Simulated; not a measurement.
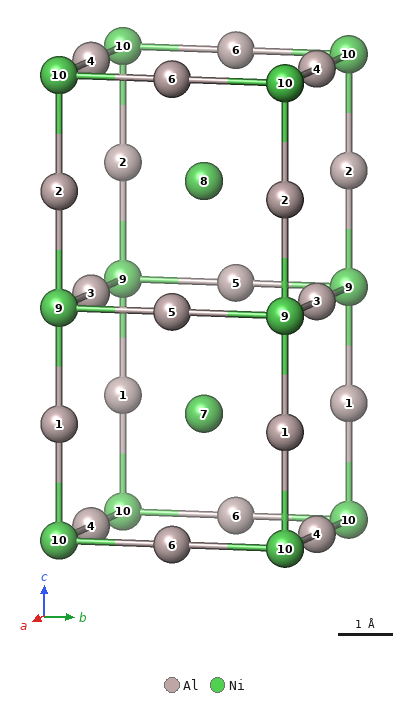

Figure 1. The structure as given in the input (ball-and-stick view of the cell of the calculation, seen slightly off an axis; atoms are numbered from 1 in the order of the input). An atom can appear more than once, as a periodic image.

Al3Ni2: single-point calculation

- system: Al3Ni2 (Pm-3m, 10 atoms in the cell)
- method: DFT PBE, scalar-relativistic, plane waves, PAW, no spin polarisation

The structure was made by a generator, so it may or may not be a known phase. Figures and captions count atoms from 1; the log counts them from 0 in places.

The input
```yaml
crystal:
  lattice:
    - [0.0, 4.3843794784, 0.0]
    - [0.0, 0.0, 4.3843794784]
    - [8.7687589569, 0.0, 0.0]
  atoms:
    - { symbol: Al, position: [1.0, 0.0, 0.25] }
    - { symbol: Al, position: [1.0, 0.0, 0.75] }
    - { symbol: Al, position: [0.5, 0.0, 0.5] }
    - { symbol: Al, position: [0.5, 0.0, 1.0] }
    - { symbol: Al, position: [1.0, 0.5, 0.5] }
    - { symbol: Al, position: [1.0, 0.5, 1.0] }
    - { symbol: Ni, position: [0.5, 0.5, 0.25] }
    - { symbol: Ni, position: [0.5, 0.5, 0.75] }
    - { symbol: Ni, position: [1.0, 0.0, 0.5] }
    - { symbol: Ni, position: [1.0, 0.0, 1.0] }
basis:
  ecutwfc: 420
kpoints:
  mp_grid: { grid: [6, 6, 4] }
hamiltonian:
  xc: pbe
scf:
  occupations: { method: gaussian, width: 0.2 }
  lower_state_search: "off"
output:
  forces: true
  stress: true
  eigenvalues: true
```

Run on 1 thread of Arm Neoverse V1, 24 GiB of memory available, shared host.

Run as:
```bash
dft run input.yaml --threads 1 --pin off --max-ram 2560MiB --backend cpu --events-out ev --progress --plain --runs-dir out
```

What the program printed
```
Engine: dft, aarch64-unknown-linux-gnu
Pseudopotentials: kind: paw
Pseudopotential: Al, paw, valence charge 3, recommended cutoff 420 eV (normal), Al.paw
Pseudopotential: Ni, paw, valence charge 18, recommended cutoff 420 eV (normal), Ni.paw
Functional definition: PBE
  parameter kappa = 0.804
  parameter beta = 0.06672455060314922
  exchange = pbe_x(kappa = kappa, mu = beta*pi^2/3)
  correlation = pbe_c(beta = beta)
Crystal: 10 atoms, lattice volume = 168.560 Å³
Basis set: ecut = 420 eV, 3301 PW (Γ), exchange–correlation on 60×60×120 points (8 copies of the dense FFT grid, shifted against one another)
Bands: 55, of which v1, the nominal top of the filled ones, is band 45 counted from 1 (44 counted from 0)
Symmetry: 32 space group operations
Space group: Pm-3m (ITA 221), of the structure as read, at distance tolerance 5.5e-5 Å
k-points: 30 of 144
Non-local potential: Al, projectors of the file, l = 0: 2, l = 1: 2, l = 2: 1
Non-local potential: Ni, projectors of the file, l = 0: 3, l = 1: 2, l = 2: 3, l = 3: 1
PAW form: soft (Blöchl's): semilocal exchange-correlation on the pseudo side does not see the compensation charge
PAW one-centre angular grid: Al, 110 points (default); XC on 64 Gauss nodes
PAW one-centre angular grid: Ni, 590 points (default); XC on 64 Gauss nodes
Initial density: superposition of atomic densities (neutral atoms: chi_scale 0, normalization atom), corrected by the library's trained network
Initial wavefunctions: pseudopotential atomic-orbital guess
Functional: x = pbe(κ = 0.804, μ = 0.2195149727645171), c = pbe(β = 0.06672455060314922)
SCF iter   1: F=—  HF=-26582.353591 eV  |F-HF|=—  |Δ(HF+E_count)|=         —  Δρ=1.16e-2  dr2=2.24e-1  ethr=1.77e-3  ⟨swp⟩=7.2  Hψ=6785  notcnv=0
preconditioner: auto → Kerker (q_TF=auto, 2.457 Å⁻¹)  [metal: Δε(μ)=0.039 eV  Ē_g=5.297 eV  σ=0.200 eV  W_gap=0.11  n_scr=38 (ndim 8)  ℏωp=21.8 eV  f_vac=0.000  D(μ)=5.54/eV (n_scr^D=38)]
SCF iter   2: F=—  HF=-26582.344248 eV  |F-HF|=—  |Δ(HF+E_count)|=   9.34e-3  Δρ=3.86e-3  dr2=3.65e-2  ethr=2.49e-4  ⟨swp⟩=1.0  Hψ=1920  notcnv=0  defer=1
SCF iter   3: F=—  HF=-26582.341124 eV  |F-HF|=—  |Δ(HF+E_count)|=   3.12e-3  Δρ=1.56e-3  dr2=6.51e-3  ethr=4.06e-5  ⟨swp⟩=1.0  Hψ=1574  notcnv=0  defer=1
SCF iter   4: F=—  HF=-26582.340645 eV  |F-HF|=—  |Δ(HF+E_count)|=   4.79e-4  Δρ=4.09e-4  dr2=2.61e-4  ethr=7.24e-6  ⟨swp⟩=1.5  Hψ=1773  notcnv=0  defer=1
SCF iter   5: F=—  HF=-26582.340604 eV  |F-HF|=—  |Δ(HF+E_count)|=   4.07e-5  Δρ=3.01e-4  dr2=8.24e-5  ethr=2.90e-7  ⟨swp⟩=2.0  Hψ=2772  notcnv=0  defer=1
SCF iter   6: F=—  HF=-26582.340199 eV  |F-HF|=—  |Δ(HF+E_count)|=   4.05e-4  Δρ=3.79e-5  dr2=2.32e-6  ethr=9.15e-8  ⟨swp⟩=2.5  Hψ=2698  notcnv=0  defer=1
SCF iter   7: F=—  HF=-26582.340200 eV  |F-HF|=—  |Δ(HF+E_count)|=   5.52e-7  Δρ=1.34e-5  dr2=2.90e-7  ethr=2.57e-9  ⟨swp⟩=2.1  Hψ=2309  notcnv=0  defer=1
SCF iter   8: F=-26582.340200 eV  HF=-26582.340200 eV  |F-HF|=6.04e-10  |Δ(HF+E_count)|=   4.65e-8  Δρ=2.78e-6  dr2=1.27e-8  ethr=1.11e-10  ⟨swp⟩=9.5  Hψ=7032  notcnv=0
SCF 1 converged in 8 iterations: F = -26582.340200 eV  dr2 = 1.27e-8
  greatest PAW one-centre occupation: 1.001 electrons in one spin orbital (limit 2), on the Ni atom at site 7 (counted from 0), in its partial waves of l = 1
SCF converged after 8 iterations
Free energy (F): -26582.340200 eV
Harris-Foulkes:  -26582.340200 eV  (|F-HF|=6.04e-10)
Internal energy: -26582.222093 eV  (E = F + TS)
E sigma→0 (E₀):  -26582.281146 eV
Entropy (-TS):   -0.118107 eV (-11.811 meV/atom)
Fermi energy:    8.637697 eV
--- Per-component energies (eV) ---
  E_band       = -1734.006784
  E_kinetic    = 1275.328720
  E_local      = -20618.906037  (includes V_loc(G=0)·N_el)
  E_nonlocal   = 2623.685587
  E_hartree    = 8876.637354
  E_xc         = -572.902044
  E_vxc        = -604.571659  (∫ρ·V_xc dr)
  E_paw        = -9344.074190  (= ΣΔE_a)
  E_vpaw       = -2162.809091  (= ΣTr[D̂ρ^β])
  E_aug_tail   = 0.001982  (compensation charges beyond the density's cutoff)
  E_ewald      = -8821.993464
  E_smearing   = -0.118107  (= −TS)
  E_closure    = 0.000000  (closes the sum)
  Σ components = -26582.340200   (vs F -26582.340200, Δ=0.00e0)
--- Forces (eV/Å), atoms counted from 1 ---
  atom   1  Al     0.00000000     0.00000000     0.00000000
  atom   2  Al     0.00000000     0.00000000     0.00000000
  atom   3  Al     0.00000000     0.00000000     0.00000000
  atom   4  Al     0.00000000     0.00000000     0.00000000
  atom   5  Al     0.00000000    -0.00000000    -0.00000000
  atom   6  Al     0.00000000    -0.00000000    -0.00000000
  atom   7  Ni     0.00000000     0.00000000     0.00000000
  atom   8  Ni     0.00000000     0.00000000     0.00000000
  atom   9  Ni    -0.00000000     0.00000000     0.00000000
  atom  10  Ni    -0.00000000     0.00000000     0.00000000
  max |Σ_I F_I| component: 8.84e-29 eV/Å
--- Stress (GPa, compression-positive) ---
       -0.045548      -0.000000       0.000000
       -0.000000      -0.068060       0.000000
        0.000000       0.000000      -0.068060
  P = ⅓ Tr σ = -0.0606 GPa (-0.606 kbar)
--- Band table (eV; the first three rows and the last of 30) ---
  k-point 0: bands = ["-95.3076", "-95.3075", "-93.5018", "-93.5018", "-55.7299", "-55.7288", "-55.7263", "-55.7263", "-55.7263", "-55.7263", "-53.9328", "-53.9328", "-53.9328", "-53.9328", "-53.9303", "-53.9303", "-0.8434", "0.4784", "1.8579", "4.2666", "4.2674", "4.4978", "5.1859", "5.3911", "5.3911", "5.6564", "5.6564", "5.6579", "5.7013", "6.4092", "6.4093", "6.4093", "6.7436", "6.7436", "7.2247", "7.2769", "7.2777", "7.8128", "7.8339", "7.8350", "7.8350", "7.9082", "8.2337", "8.7858", "8.7858", "9.8733", "10.0688", "10.0692", "10.1997", "10.3717", "10.3717", "10.4208", "11.2725", "13.5509", "13.5511"]
  k-point 1: bands = ["-95.3076", "-95.3076", "-93.5018", "-93.5018", "-55.7297", "-55.7290", "-55.7263", "-55.7263", "-55.7263", "-55.7263", "-53.9328", "-53.9328", "-53.9328", "-53.9328", "-53.9303", "-53.9303", "-0.7284", "0.1119", "2.4093", "4.1063", "4.2989", "4.4616", "5.1729", "5.4182", "5.4182", "5.5986", "5.5986", "5.6642", "5.6949", "5.7153", "6.4905", "6.4905", "6.7191", "6.7191", "7.2338", "7.2705", "7.4564", "7.8160", "7.8255", "7.8309", "7.8986", "7.8986", "8.5089", "8.5089", "8.7128", "9.4473", "10.0941", "10.3143", "10.5878", "10.8563", "10.8563", "10.9350", "11.5801", "13.0243", "13.0243"]
  k-point 2: bands = ["-95.3076", "-95.3076", "-93.5018", "-93.5018", "-55.7293", "-55.7293", "-55.7263", "-55.7263", "-55.7263", "-55.7263", "-53.9328", "-53.9328", "-53.9328", "-53.9328", "-53.9303", "-53.9303", "-0.3931", "-0.3931", "3.3909", "3.3909", "4.3779", "4.3779", "5.2249", "5.2249", "5.4950", "5.4950", "5.4950", "5.4950", "5.6795", "5.6795", "6.6317", "6.6317", "6.6317", "6.6317", "7.2535", "7.2535", "7.6412", "7.6412", "7.8235", "7.8235", "8.1214", "8.1214", "8.1214", "8.1214", "9.1156", "9.1156", "10.1749", "10.1749", "11.8332", "11.8332", "11.8646", "11.8646", "11.8646", "11.8646", "12.2774"]
  k-point 29: bands = ["-95.3074", "-95.3074", "-93.5018", "-93.5018", "-55.7294", "-55.7294", "-55.7274", "-55.7274", "-55.7274", "-55.7274", "-53.9328", "-53.9328", "-53.9328", "-53.9328", "-53.9303", "-53.9303", "2.2586", "2.2586", "3.4213", "3.4213", "3.4213", "3.4213", "4.2033", "4.2033", "5.0230", "5.0230", "5.1461", "5.1461", "5.1461", "5.1461", "5.3029", "5.3029", "6.2715", "6.2715", "7.0142", "7.0142", "7.7143", "7.7143", "7.7143", "7.7143", "7.9191", "7.9191", "7.9478", "7.9478", "8.3427", "8.3427", "9.2809", "9.2809", "9.2809", "9.2809", "9.7204", "9.7204", "14.6226", "14.6226", "15.2152"]
```

Key numbers

- outcome: converged
- space group (tolerance 0.01 Å): Pm-3m (221)
- electrons treated: 90
- free energy: −26582.3402 eV
- Fermi energy: 8.638 eV
- gap on the k-point mesh: none (metallic)
- pressure: −0.06 GPa
- largest force (length of the vector): under 0.001 eV/Å
- wall time: 17 s
- peak memory: 0.5 GiB

The run has no spin polarisation, so a magnetic state may lie lower.
